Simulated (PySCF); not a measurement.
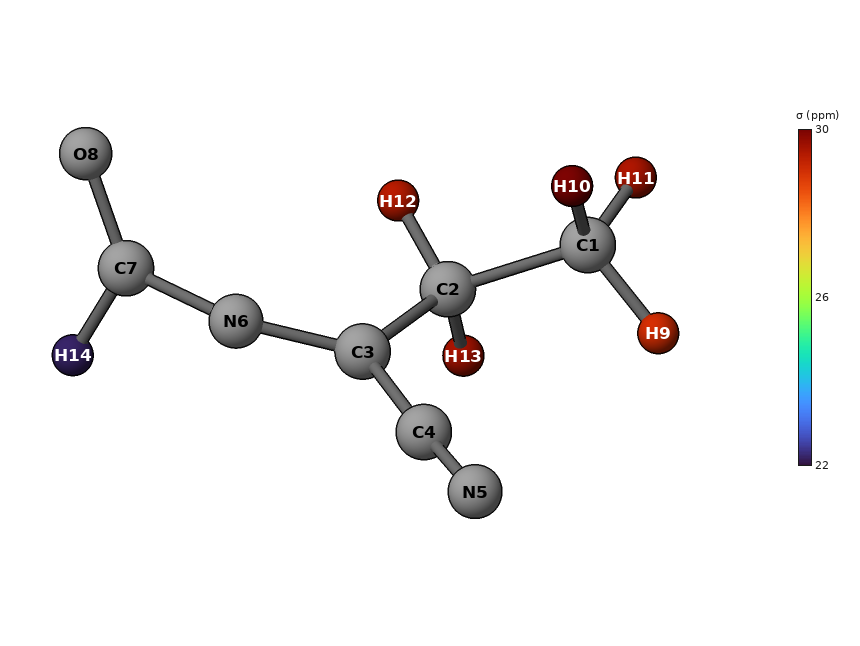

Atoms are coloured by their isotropic NMR shieldings (H only, the others grey). Geometry: a frame of a GFN2-xTB molecular-dynamics simulation, not a minimum. Properties computed with GIAO PBE0/pcSseg-1 NMR shielding, non-relativistic, gas phase (PySCF 2.14.0).

List the isotropic NMR shieldings of the H atoms.

| atom | σ (ppm) |
| --- | --- |
| H9 | 29.04 |
| H10 | 29.99 |
| H11 | 29.52 |
| H12 | 29.40 |
| H13 | 29.57 |
| H14 | 22.21 |

Run time: the PBE0/pcSseg-1 NMR shielding run behind this (14 atoms in its input) took 60 s on one thread (processor not recorded).
